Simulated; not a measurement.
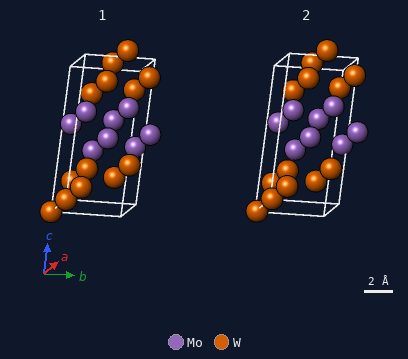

Two geometries of solid Mo₂W₃ (a generated structure, set up in P1) (coarse preliminary run), drawn at one scale. One is the start of a relaxation, the other its converged end. Style: spheres-only. Shown: the cell of the calculation, repeated 2 × 1 × 1 with one cell outlined, from a free direction.

Computed with DFT PBE, scalar-relativistic, plane waves, PAW. Set-up: plane-wave cutoff 420 eV; k-point mesh 8 × 4 × 2; occupations gaussian; smearing width 0.2 eV; no spin polarisation; cell and atoms relaxed; force threshold 0.025 eV/Å; at most 60 steps.

Q: Which of the two is the end point?

A: Structure 1 is the relaxed one. After 5 accepted moves (6 points after the start) the energy has fallen by 589 meV per atom. The largest force component goes from 7.1 to 0.0034 eV/Å. Pressure: 23.16 GPa at the start and 0.00 GPa at the end. The SCF was repeated once at an unchanged geometry on a basis and grid sized afresh for the cell, which shifted the energy by 0.1 meV per atom at most. A W atom moves most relative to the cell: 0.39 Å roughly along [−1 1 1]. Largest moves by element: W 0.39 Å, Mo 0.33 Å. The drawn cell changes as follows: a 2.746 → 2.761 Å (+0.6 %), b 5.178 → 5.262 Å (+1.6 %), c 11.344 → 11.310 Å (−0.3 %), β 84.6° → 85.4°, γ 79.6° → 80.0°; the volume changes by +2.1 %. Among the contacts that change: Mo–W 3.376 → 2.742 Å, W–W 2.732 → 3.177 Å, Mo–Mo 2.735 → 3.177 Å, W–W 2.311 → 2.751 Å. Within 0.06 Å the space group is P1 at the start and Fmmm at the end; at a tighter tolerance it can be lower.

Cost: the PBE cell relaxation behind this (10 atoms in its input) needed 2.7 min (wall time) on one thread of Intel Xeon Gold 6455B (Sapphire Rapids), with a peak memory of 0.67 GiB. Launch command: `dft run input.yaml --threads 1 --pin off --max-ram 3072MiB --backend cpu --events-out ev --progress --plain --runs-dir out`. The host was shared, so the time is rough. The program was a development build.
